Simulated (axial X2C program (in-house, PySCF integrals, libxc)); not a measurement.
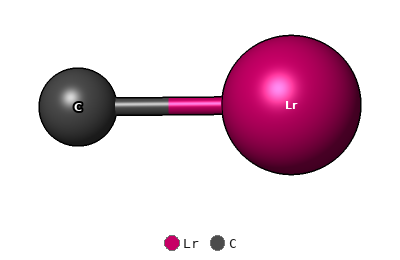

Figure 1. The molecule at the reference distance of 2.262 Å.

# Run report: LrC, relativistic diatomic calculation

- system: LrC, single determinant with M_S = 3/2 and |Λ| = 0.
- method: BLYP, spin-free X2C-1e, Lr dyall-cv3z, C dyall-v3z (cores contracted) (axial X2C program (in-house, PySCF integrals, libxc))

### Input file
```
{"zs": [103, 6], "q": 0, "bas": ["dyall-cv3z", "dyall-v3z"], "levels": ["PBE0", "HF", "BLYP"], "cc": true, "r0": 2.08, "thr": -1.0, "nmax": 110, "npts": 10, "nst": 2, "ntry": 8}
```

The line is the task of a batch: nuclear charges, charge, bases, the levels to run, a first guess of the distance and further settings. This report covers BLYP without spin-orbit coupling. The log is that of the reference distance 2.262 Å.

Launched within a batch (the task file carries these settings):
```bash
python <driver script> task.json out
```

### Log
```
spin-free X2C-1e  BLYP
basis functions 257  fitting functions 1245  grid points 5083
iter        total energy     max residual
   1     -37596.425359777     5.64e-01
   2     -37596.433599164     2.33e-02
   3     -37596.421946168     4.55e-02
   4     -37596.436252539     7.23e-03
   5     -37596.435454111     1.21e-02
   6     -37596.436816507     6.66e-04
   7     -37596.436817162     7.70e-04
   8     -37596.436821408     2.56e-05
   9     -37596.436821427     1.68e-05
  10     -37596.436821431     4.97e-06
  11     -37596.436821431     5.09e-07
converged
one-electron -51121.65996341  Coulomb 13993.82454102  exact exchange 0.00000000  xc functional -613.17766621  nuclear repulsion 144.57626717
```

### The points of the curve

| R (Å) | E (hartree) | dipole (D; origin at the first atom, positive when the second is positive) | highest filled (eV) | lowest empty (eV) |
| --- | --- | --- | --- | --- |
| 1.968 | −37596.408887 | −2.82 | −4.23 | −3.82 |
| 2.058 | −37596.424064 | −3.06 | −4.23 | −3.59 |
| 2.126 | −37596.431024 | −3.24 | −4.23 | −3.43 |
| 2.194 | −37596.435059 | −3.42 | −4.24 | −3.28 |
| 2.262 | −37596.436821 | −3.61 | −4.25 | −3.15 |
| 2.341 | −37596.436681 | −3.84 | −4.25 | −3.00 |
| 2.420 | −37596.434801 | −4.08 | −4.25 | −2.87 |
| 2.522 | −37596.430629 | −4.42 | −4.24 | −2.74 |
| 2.647 | −37596.423898 | −4.84 | −4.20 | −2.64 |
| 2.828 | −37596.412695 | −5.48 | −4.02 | −2.53 |

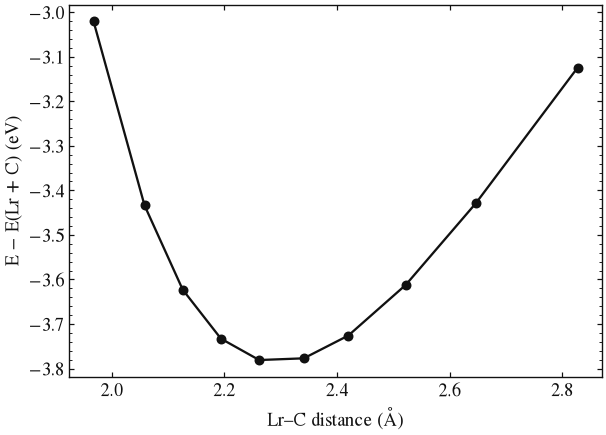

Figure 2. Energy at 10 bond lengths, for one set of occupations held fixed; the line joins the points. A polynomial of degree 6 through 9 points gives rₑ = 2.295 Å, ωₑ = 463.7 cm⁻¹, ωₑxₑ = 2.6 cm⁻¹ and Bₑ = 0.2789 cm⁻¹. The minimum lies 3.79 eV below Lr + C, each computed as one determinant at the same level.

### Summary

- outcome: converged
- bond length rₑ: 2.295 Å
- ωₑ: 463.7 cm⁻¹
- energy at the minimum: −37596.43701 hartree
- depth below the fragments: 3.79 eV
- largest ⟨S²⟩ along the curve: 3.76
- hardware: 1 thread of Arm Neoverse N1, 60 GiB of memory available, shared host
- wall time: 8.7 s
- peak memory: 2.1 GiB
